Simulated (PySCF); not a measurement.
# C₅H₆O₃: runs on many settings, part 2 of 2

PySCF 2.14.0. Atoms count from 0. Earlier steps stand in the parts before.

### Step 6. J couplings: PBE0/3-21G

What the job is given:

```
{"job": {"kind": "j", "xc": "PBE0", "basis": "3-21G", "scf": {"aux": "def2-qzvpp-jkfit"}}, "charge": 0, "multiplicity": 1}
O     -3.068857     0.246662    -1.357868
C     -2.051153     0.057208    -0.757170
C     -0.778955     0.808456    -0.814497
C      0.085398     0.240444     0.026264
C      1.501257     0.600589     0.348749
O      2.348268    -0.521621     0.414499
C     -0.592636    -0.926915     0.680660
O     -1.889658    -0.958221     0.130765
H     -0.643959     1.661164    -1.450026
H      1.869776     1.339789    -0.374289
H      1.538202     1.047903     1.348325
H      2.425275    -0.914699    -0.462285
H     -0.658025    -0.804503     1.767510
H     -0.085612    -1.876729     0.477198
```

Level: PBE0/3-21G indirect spin-spin coupling, non-relativistic, gas phase.

The program printed:

```text
final grid: 121896 points
cycle   1  E = -416.7898633141  dE =  1.517e+00  |g| = 1.022e+00  |ddm| = 4.024e+00
cycle   2  E = -416.2498464073  dE =  5.400e-01  |g| = 1.936e+00  |ddm| = 3.325e+00
cycle   3  E = -416.9751223763  dE = -7.253e-01  |g| = 3.589e-01  |ddm| = 2.523e+00
cycle   4  E = -416.9993501435  dE = -2.423e-02  |g| = 9.023e-02  |ddm| = 4.126e-01
cycle   5  E = -417.0006145066  dE = -1.264e-03  |g| = 2.958e-02  |ddm| = 1.023e-01
cycle   6  E = -417.0008126097  dE = -1.981e-04  |g| = 6.783e-03  |ddm| = 4.448e-02
cycle   7  E = -417.0008210464  dE = -8.437e-06  |g| = 2.240e-03  |ddm| = 7.535e-03
cycle   8  E = -417.0008220516  dE = -1.005e-06  |g| = 4.568e-04  |ddm| = 2.669e-03
cycle   9  E = -417.0008220960  dE = -4.438e-08  |g| = 1.514e-04  |ddm| = 7.575e-04
cycle  10  E = -417.0008221007  dE = -4.668e-09  |g| = 7.302e-05  |ddm| = 2.456e-04
cycle  11  E = -417.0008221020  dE = -1.333e-09  |g| = 1.309e-05  |ddm| = 9.093e-05
cycle  12  E = -417.0008221021  dE = -4.718e-11  |g| = 3.569e-06  |ddm| = 2.017e-05
converged SCF energy = -417.0008221021

Indirect spin-spin couplings (Hz)
  i      j    bonds     total        FC       PSO       DSO        SD
  0 O    1 C    1     18.394     9.197     9.356    -0.159         -
  0 O    2 C    2     -0.567    -0.808     0.217     0.025         -
  0 O    3 C    3     -0.640    -1.147     0.453     0.054         -
  0 O    4 C    4      0.157     0.143    -0.022     0.036         -
  0 O    6 C    3      0.887     0.447     0.372     0.068         -
  0 O    8 H    3      0.259     0.037     0.151     0.071         -
  0 O   10 H    5     -0.367    -0.539     0.033     0.138         -
  0 O   12 H    4     -1.771    -2.092     0.091     0.231         -
  0 O   13 H    4     -1.700    -2.013     0.083     0.230         -
  1 C    2 C    1     53.062    54.338    -1.635     0.359         -
  1 C    3 C    2      0.939     1.156    -0.301     0.084         -
  1 C    4 C    3      4.453     4.461     0.029    -0.037         -
  1 C    5 O    4      0.263     0.243    -0.001     0.021         -
  1 C    6 C    2      1.103     1.344    -0.275     0.034         -
  1 C    7 O    1     24.598    20.274     4.532    -0.209         -
  1 C    8 H    2      2.501     2.826    -0.281    -0.044         -
  1 C    9 H    4     -0.707    -0.636     0.080    -0.151         -
  1 C   10 H    4     -1.599    -1.473     0.050    -0.176         -
  1 C   12 H    3      0.021     0.340    -0.015    -0.304         -
  1 C   13 H    3      0.419     0.737    -0.009    -0.309         -
  2 C    3 C    1     61.584    67.766    -6.470     0.288         -
  2 C    4 C    2     -1.200    -1.045    -0.152    -0.002         -
  2 C    5 O    3     -0.403    -0.446     0.012     0.031         -
  2 C    6 C    2     -1.719    -1.545    -0.203     0.029         -
  2 C    7 O    2     -3.838    -4.388     0.562    -0.012         -
  2 C    8 H    1    127.227   125.986     0.151     1.091         -
  2 C    9 H    3      2.465     2.614    -0.277     0.129         -
  2 C   10 H    3      6.272     6.424     0.069    -0.220         -
  2 C   11 H    4     -0.270    -0.223     0.028    -0.075         -
  2 C   12 H    3      5.571     5.912     0.001    -0.342         -
  2 C   13 H    3      5.272     5.623    -0.008    -0.344         -
  3 C    4 C    1     36.848    37.453    -0.906     0.302         -
  3 C    5 O    2     -0.937    -1.276     0.359    -0.019         -
  3 C    6 C    1     32.217    33.281    -1.380     0.316         -
  3 C    7 O    2      1.338    -0.040     1.403    -0.025         -
  3 C    8 H    2     -3.310    -1.771    -1.174    -0.365         -
  3 C    9 H    2     -1.146    -0.962    -0.252     0.068         -
  3 C   10 H    2     -7.567    -7.697     0.028     0.102         -
  3 C   11 H    3     -0.112    -0.181    -0.034     0.104         -
  3 C   12 H    2     -6.424    -6.381    -0.109     0.066         -
  3 C   13 H    2     -6.816    -6.786    -0.095     0.065         -
  4 C    5 O    1     20.478    21.440    -0.833    -0.130         -
  4 C    6 C    2      0.588     0.625    -0.070     0.033         -
  4 C    7 O    3      0.710     0.615     0.063     0.032         -
  4 C    8 H    3      2.566     2.586    -0.014    -0.006         -
  4 C    9 H    1    110.475   108.958     0.439     1.077         -
  4 C   10 H    1    114.583   113.155     0.344     1.084         -
  4 C   11 H    2     -1.686    -1.516     0.295    -0.464         -
  4 C   12 H    3      1.158     1.135    -0.019     0.042         -
  4 C   13 H    3      0.954     0.957     0.007    -0.010         -
  5 O    6 C    3      0.023    -0.038     0.082    -0.021         -
  5 O    8 H    4      0.437     0.328    -0.019     0.127         -
  5 O    9 H    2     -2.073    -1.847    -0.367     0.141         -
  5 O   10 H    2    -10.297    -9.729    -0.638     0.070         -
  5 O   11 H    1    -34.002   -24.620    -8.738    -0.644         -
  5 O   12 H    4      0.263     0.255     0.000     0.008         -
  6 C    7 O    1     19.191    19.340     0.021    -0.171         -
  6 C    8 H    3      5.825     6.191     0.135    -0.501         -
  6 C    9 H    3      4.212     4.406     0.159    -0.352         -
  6 C   10 H    3      1.326     1.257     0.034     0.035         -
  6 C   12 H    1    114.591   113.106     0.308     1.178         -
  6 C   13 H    1    115.881   114.387     0.303     1.191         -
  7 O    8 H    3     -0.604    -0.896     0.007     0.285         -
  7 O    9 H    4      0.216     0.056    -0.010     0.169         -
  7 O   12 H    2     -4.216    -3.827    -0.406     0.018         -
  7 O   13 H    2     -4.624    -4.240    -0.396     0.012         -
  8 H   10 H    4     -2.801    -2.308     0.323    -0.815         -
  8 H   11 H    5     -0.202     0.071     0.148    -0.421         -
  8 H   12 H    4     -3.753    -2.519     0.650    -1.883         -
  8 H   13 H    4     -3.652    -2.414     0.646    -1.884         -
  9 H   10 H    2    -14.688   -13.780     0.891    -1.799         -
  9 H   11 H    3      1.420     1.880     0.170    -0.631         -
  9 H   12 H    4     -1.581    -0.707     0.631    -1.506         -
  9 H   13 H    4     -1.127    -0.286     0.558    -1.400         -
 10 H   11 H    3      9.029    11.908     1.468    -4.347         -
 10 H   12 H    4     -1.369    -1.903    -0.386     0.920         -
 10 H   13 H    4     -1.739    -1.261     0.380    -0.859         -
 11 H   12 H    5     -0.769    -0.004     0.442    -1.207         -
 11 H   13 H    5      0.670     0.040    -0.484     1.113         -
 12 H   13 H    2    -19.097   -18.480     0.939    -1.556         -
```

Wall time 10 s (1 thread of Intel Xeon Platinum 8259CL at 2.50GHz, shared host).

The basis is not made for couplings: without tight functions at the nuclei these values are rough.

Couplings of 1 Hz or more over one to four bonds, nine at most for each number, with means over like pairs (isotopes 13C, 1H, 17O):

| pair | bonds | J (Hz) | Fermi contact (Hz) | dihedral (°) |
| --- | --- | --- | --- | --- |
| C2–H8 | 1 | 127.2 | 126.0 | – |
| C6–H12 | 1 | 115.2 | 113.7 | – |
| C4–H9 | 1 | 112.5 | 111.1 | – |
| C2–C3 | 1 | 61.6 | 67.8 | – |
| C1–C2 | 1 | 53.1 | 54.3 | – |
| C3–C4 | 1 | 36.8 | 37.5 | – |
| O5–H11 | 1 | -34.0 | -24.6 | – |
| C3–C6 | 1 | 32.2 | 33.3 | – |
| C1–O7 | 1 | 24.6 | 20.3 | – |
| H12–H13 | 2 | -19.1 | -18.5 | – |
| H9–H10 | 2 | -14.7 | -13.8 | – |
| C3–H12 | 2 | -6.6 | -6.6 | – |
| O5–H9 | 2 | -6.2 | -5.8 | – |
| O7–H12 | 2 | -4.4 | -4.0 | – |
| C3–H9 | 2 | -4.4 | -4.3 | – |
| C2–O7 | 2 | -3.8 | -4.4 | – |
| C3–H8 | 2 | -3.3 | -1.8 | – |
| C1–H8 | 2 | 2.5 | 2.8 | – |
| C6–H8 | 3 | 5.8 | 6.2 | 180 |
| C2–H12 | 3 | 5.4 | 5.8 | -119 |
| H9–H11 | 3 | 5.2 | 6.9 | – |
| C1–C4 | 3 | 4.5 | 4.5 | 180 |
| C2–H9 | 3 | 4.4 | 4.5 | – |
| C6–H9 | 3 | 2.8 | 2.8 | – |
| C4–H8 | 3 | 2.6 | 2.6 | 0 |
| C4–H12 | 3 | 1.1 | 1.0 | 61 |
| H8–H12 | 4 | -3.7 | -2.5 | – |
| O0–H12 | 4 | -1.7 | -2.1 | – |
| H9–H12 | 4 | -1.7 | -1.0 | – |
| H8–H10 | 4 | -1.4 | -1.2 | – |
| H9–H13 | 4 | -1.2 | -1.1 | – |
| C1–H9 | 4 | -1.2 | -1.1 | – |

Where two rows join the same classes of atoms, they are different kinds of pair (such as cis and trans), each a mean over its own pairs alone.

Means hide unlike values in this fixed geometry: O5–H9 from -10.3 to -2.1 Hz; C3–H9 from -7.6 to -1.1 Hz; H9–H11 from 1.4 to 9.0 Hz. They hold only if the pairs exchange fast.

The spin-dipole term was not solved, so all couplings lack that part.

The response was solved for the nuclei of C, H alone, so couplings that need other nuclei can be missing.

Quadrupole couplings from the field gradients of the same density:

| atom | isotope | eQq/h (MHz) | η |
| --- | --- | --- | --- |
| O5 | 17O | 11.3 | 0.92 |
| O7 | 17O | -9.425 | 0.59 |
| O0 | 17O | 8.738 | 0.12 |

Shifts (WP04/pcSseg-1, unscaled) and these couplings together give the proton spectrum at 400 MHz below.

1H NMR δ 5.81 (tt, J = 3.7, 1.4 Hz, 1H), 4.94 (dt, J = 3.7, 1.5 Hz, 2H), 4.67 (q, J = 1.4 Hz, 2H), 0.89 (br s, 1H). The letters are first-order; like nuclei with unlike couplings give more lines.

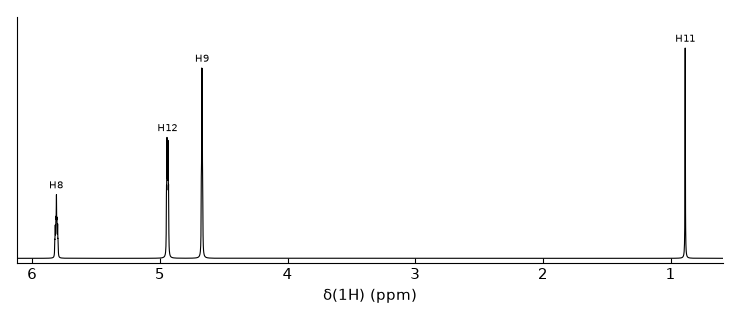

Simulated proton spectrum at 400 MHz, by exact diagonalisation of each spin system; lines 1.2 Hz wide, exchangeable protons uncoupled.

### Step 7. What came out

The summary covers parts 1 to 2.

| quantity | value |
| --- | --- |
| lowest singlet (PBE0/def2-SVPD) | 4.86 eV (255 nm), f = 0.000 |
| lowest triplet | 4.06 eV |
| 13C shifts against TMS (WP04/pcSseg-1) | 177.5, 175.4, 125.6, 76.2, 66.4 ppm |
| 1H shifts against TMS (WP04/pcSseg-1, means over atoms taken as alike) | 5.81, 4.94, 4.67, 0.89 ppm |
| 17O shifts against H2O (WP04/pcSseg-1) | 410.6, 211.9, 36.1 ppm |
| largest coupling of the table (PBE0/3-21G) | 1J(C,H) C2–H8, 127.2 Hz |
| property runs in this session | 5, of which 1 failed and 1 gave unsound results |

Single values in the summary come from the first sound run of each kind (PBE0/def2-SVPD; WP04/pcSseg-1; PBE0/3-21G), which need not be the best level. The lowest singlet, at 4.86 eV, is HOMO→LUMO 0.96 and is dark. The lowest triplet lies 0.80 eV below the lowest singlet. The most deshielded carbon is C1 (ester carbonyl carbon), at 177.5 ppm: it is a carbonyl in resonance with an O or N lone pair, the region of acids, esters and amides. The most deshielded hydrogen is H8 (hydrogen on an α carbon of a C=C–C=O unit), at 5.81 ppm: olefinic region. At WP04/pcSseg-1: The widest tensor belongs to O0: span 618 ppm, with a paramagnetic part of -490 ppm. The basis of PBE0/3-21G has no polarisation functions, so its couplings are far from converged. In the run at PBE0/3-21G, the largest coupling of the table is C2–H8, 127.2 Hz, of which the Fermi-contact term gives 126.0 Hz. Couplings across rotatable bonds belong to this one conformer; where others are populated, the observed values are averages. Couplings from bases without tight functions are rough.
